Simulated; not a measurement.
# Si4H2O9: geometry relaxation (part 3 of 3)

Si4H2O9; RKS PBE-D4/def2-SVP. The geometry: GFN2-xTB start.

Geometry of the input (Å):
```
Si -1.4778  -0.8195  0.6055
Si -0.9862  2.1003  1.2006
Si 0.4413  0.9335  -1.0867
Si 1.2087  -1.6697  -0.4248
O  2.3207  -0.8517  -1.2574
O  1.4720  -2.5567  0.8883
O  -2.3256  -1.9961  0.2337
O  0.4487  1.8251  0.1800
O  -1.2797  0.3814  1.5492
O  -2.1158  2.6696  0.3746
O  1.1139  -3.2641  -0.3807
O  1.9553  0.4613  -1.5631
O  -0.0811  -0.6895  -0.4978
H  -0.2799  2.4124  2.4189
H  -0.4144  1.0636  -2.2400
```

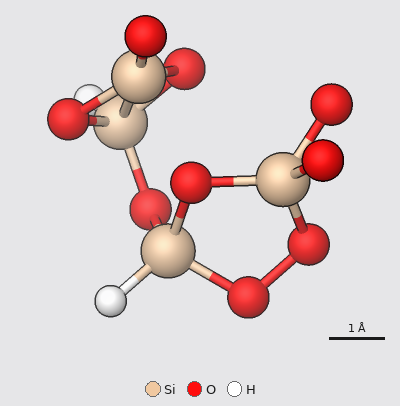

*The geometry at step 25 of the log (ball-and-stick view, seen at an oblique angle).*

## Summary

```json
{"quantity": "outcome", "value": "converged"}
{"quantity": "total energy", "value": "−49913.7925 eV"}
{"quantity": "mean-field energy", "value": "−49913.0569 eV"}
{"quantity": "dispersion energy", "value": "−0.7357 eV"}
{"quantity": "HOMO", "value": "−6.78 eV"}
{"quantity": "LUMO", "value": "−4.54 eV"}
{"quantity": "largest force (length of the vector) at the end", "value": "0.018 eV/Å"}
{"quantity": "dipole moment", "value": "6.21 D"}
{"quantity": "hardware", "value": "6 threads of Intel Xeon @ 2.50GHz, 180 GiB of memory available, shared host"}
{"quantity": "wall time", "value": "2.8 min (CPU time 9 min)"}
{"quantity": "peak memory", "value": "0.39 GiB"}
```
